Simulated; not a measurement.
Input

```
basis:
  gaussian:
    orbitals: def2-SVPD
crystal:
  periodic: [false, false, false]
  atoms:
    - {symbol: C, position_ang: [0.149559, -1.007641, 0.990651]}
    - {symbol: C, position_ang: [-0.102172, -1.159644, -0.314634]}
    - {symbol: Ga, position_ang: [0.737808, 2.117630, 0.753660]}
    - {symbol: N, position_ang: [-0.547118, 2.141996, -0.527469]}
    - {symbol: S, position_ang: [1.216662, 0.188274, 1.769498]}
    - {symbol: H, position_ang: [-0.290189, -1.701155, 1.716595]}
    - {symbol: H, position_ang: [0.333482, -0.507002, -1.075810]}
    - {symbol: H, position_ang: [-0.763630, -1.961556, -0.654818]}
    - {symbol: H, position_ang: [-0.918511, 3.000450, -0.920075]}
    - {symbol: H, position_ang: [-1.140742, 1.342010, -0.720265]}
    - {symbol: H, position_ang: [1.544911, 3.381687, 1.170408]}
magnetization:
  spin_polarized: false
output: {forces: true, orbitals: {seedname: orbitals}}
hamiltonian:
  xc: pbe0
```

Run with:

```sh
dft run input.yaml --threads 2 --pin off --max-ram 4350MiB --events-out events.jsonl --progress --plain --runs-dir runs
```

Geometry: B3LYP-D3(BJ)/def2-SVP.

These are results of an electronic-structure code, isolated molecule in a Gaussian basis; Kohn-Sham density functional theory, functional PBE0, not measurements.

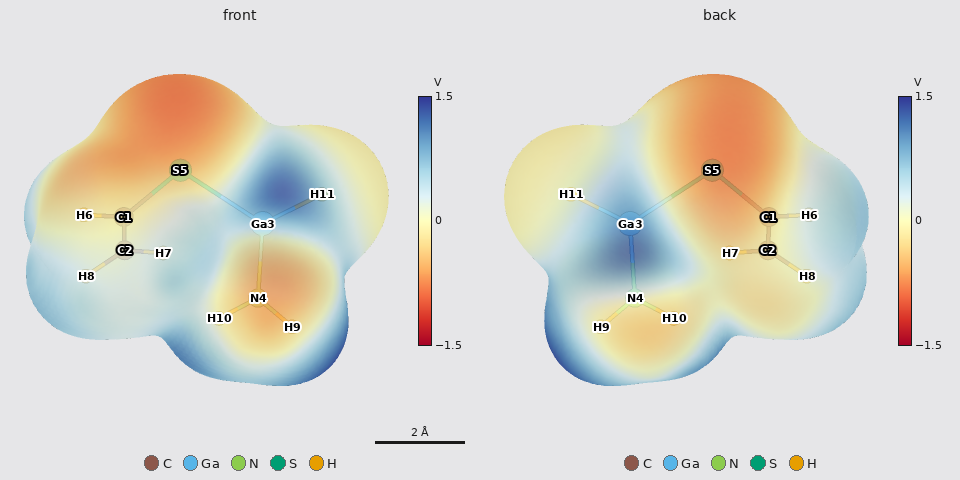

C2H6GaNS. The molecular electrostatic potential painted on the density surface at 0.001 e/bohr³, seen from the front and from behind; the colour scale runs from red (negative) to blue (positive).

### Which sites attract a positive test charge, and which a negative one?

A positive charge is drawn to the negative regions and a negative charge to the positive ones. The most negative region (about −0.8 V) lies over S5, the most positive (about +1.3 V) over Ga3 and H9.

The run behind this (11 atoms in its input) took 19 s on 2 threads of AMD EPYC (Zen 3). The host was shared with other jobs. The program was a development build.
